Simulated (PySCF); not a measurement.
# C$_{6}$H$_{12}$O$_{2}$: single-point calculation

- system: C$_{6}$H$_{12}$O$_{2}$
- method: PBE0/pcseg-1 single-point energy, gas phase (PySCF 2.14.0)

The geometry comes from this level: PBE0-D3(BJ)/def2-SVP.

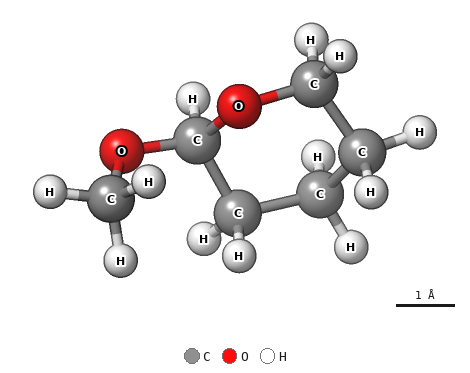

*The input geometry (ball-and-stick view, seen at a tilt).*

Bond lengths as drawn: C–C 1.52 to 1.53 Å, C–H 1.10 to 1.11 Å and C–O 1.38 to 1.41 Å.

## Summary

```tsv
quantity	value
outcome	converged
total energy	−385.770210 hartree
HOMO	−7.18 eV
LUMO	1.44 eV
dipole moment	2.06 D
hardware	1 CPU thread, shared host
wall time	11 s
peak memory	0.8 GiB
```

## The input
```
{"job": {"xc": "PBE0", "basis": "pcseg-1", "kind": "sp"}, "charge": 0, "multiplicity": 1}
C      2.669108     0.215240    -0.675777
O      2.083588     0.453391     0.577719
C      0.711505     0.333527     0.653061
C      0.176533    -1.071474     0.390110
C     -1.344709    -1.080928     0.501975
C     -1.939069    -0.006079    -0.400649
C     -1.272015     1.331257    -0.119297
O      0.125074     1.252543    -0.236599
H      2.665244    -0.856800    -0.947865
H      3.714755     0.544951    -0.605446
H      2.167393     0.787143    -1.473134
H      0.455760     0.624362     1.693939
H      0.472076    -1.380985    -0.625644
H      0.642002    -1.772058     1.101155
H     -1.634643    -0.878027     1.549101
H     -1.748322    -2.075433     0.255114
H     -3.028354     0.081121    -0.256822
H     -1.770373    -0.271895    -1.458404
H     -1.604511     2.105453    -0.826834
H     -1.546190     1.675370     0.901260
```

The first line tells a small driver script what to run in PySCF; the rest is the geometry in Å.

Launch command:
```bash
OMP_NUM_THREADS=1 python <driver script> task.json out
```

## What the program printed
```
coarse grid: 16128 points
cycle   1  E = -385.6073066848  dE =  1.068e+00  |g| = 6.699e-01  |ddm| = 4.218e+00
cycle   2  E = -385.5404575973  dE =  6.685e-02  |g| = 9.150e-01  |ddm| = 1.449e+00
cycle   3  E = -385.6963676640  dE = -1.559e-01  |g| = 8.013e-02  |ddm| = 8.916e-01
cycle   4  E = -385.6973884952  dE = -1.021e-03  |g| = 3.672e-02  |ddm| = 9.350e-02
cycle   5  E = -385.6976959666  dE = -3.075e-04  |g| = 7.043e-03  |ddm| = 3.880e-02
cycle   6  E = -385.6977045200  dE = -8.553e-06  |g| = 2.686e-03  |ddm| = 7.286e-03
final grid: 154128 points
cycle   7  E = -385.7701757693  dE = -4.486e-05  |g| = 1.280e-02  |ddm| = 3.713e-02
cycle   8  E = -385.7701421838  dE =  3.359e-05  |g| = 1.861e-02  |ddm| = 2.404e-02
cycle   9  E = -385.7702092900  dE = -6.711e-05  |g| = 1.213e-03  |ddm| = 1.470e-02
cycle  10  E = -385.7702096237  dE = -3.336e-07  |g| = 2.790e-04  |ddm| = 1.566e-03
cycle  11  E = -385.7702096394  dE = -1.572e-08  |g| = 7.832e-05  |ddm| = 3.438e-04
cycle  12  E = -385.7702096403  dE = -9.481e-10  |g| = 4.019e-05  |ddm| = 1.043e-04
cycle  13  E = -385.7702096406  dE = -3.050e-10  |g| = 4.550e-06  |ddm| = 3.654e-05
```

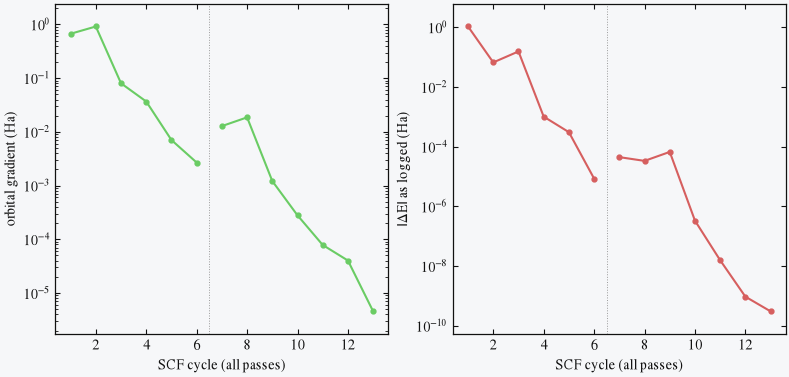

*Convergence of the self-consistent field: orbital gradient and size of the energy change against the SCF cycle. The dotted line marks the change from a coarse to the final integration grid.*

The first 6 cycles use a coarse grid, the final grid takes over at cycle 7, and the field converges after 13 cycles in all.

```
converged SCF energy = -385.7702096406
```

Hardware used: one thread of Arm Neoverse V1. The machine was shared with other jobs.
